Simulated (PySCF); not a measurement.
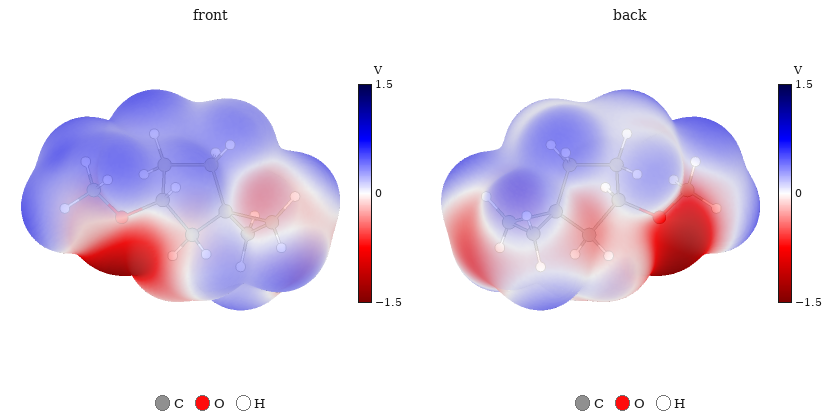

Figure 1: C8H14O. The electrostatic potential painted on the density surface at 0.001 e/bohr³, seen from the front and from behind; the colour scale runs from red (negative) to blue (positive).

Geometry: GFN2-xTB.

These are results of PySCF, PBE0/pcSseg-1, SCF density, gas phase, non-relativistic, not measurements.

The calculation's input:

```
{"job": {"xc": "PBE0", "basis": "pcSseg-1", "kind": "nmr", "pop": true}, "charge": 0, "multiplicity": 1}
C     -3.395794     0.074109     0.294122
O     -2.272411    -0.536375    -0.284913
C     -1.045535    -0.173943     0.307132
C     -0.567171     1.249863    -0.020090
C      0.937176     1.188287     0.233045
C      1.337802    -0.231203    -0.149675
C      2.488401    -0.487538    -1.074993
C      2.606146    -0.826876     0.381818
C      0.068319    -1.061095    -0.258410
H     -3.401038     1.157944     0.131918
H     -4.267243    -0.364456    -0.188616
H     -3.441054    -0.121250     1.373362
H     -1.114600    -0.293449     1.401550
H     -0.770842     1.446026    -1.073952
H     -1.059102     2.012150     0.582959
H      1.143505     1.361015     1.292516
H      1.480145     1.937965    -0.342248
H      3.048854     0.356329    -1.449113
H      2.404556    -1.300646    -1.780413
H      3.241974    -0.208712     0.998387
H      2.607929    -1.868977     0.664302
H     -0.174873    -1.273056    -1.301191
H      0.140104    -2.009127     0.272581
```

Run with:

```sh
OMP_NUM_THREADS=1 python ens_run.py task.json out
```

**Describe the electrostatic potential map.**

The most negative region (about −1.4 V, or −32 kcal/mol for a unit charge) lies over O2, the most positive (about +0.5 V, or +12 kcal/mol for a unit charge) over the C and H atoms. O2 is a likely acceptor of a hydrogen bond.

**What dipole moment does the calculation give?**

Its dipole moment is 1.29 D.

The PBE0/pcSseg-1 NMR shielding run behind this (23 atoms in its input) took 59 s of wall time on one thread of Arm Neoverse V1, with a peak memory of 1.1 GiB. The host was shared with other jobs, which can slow a run.
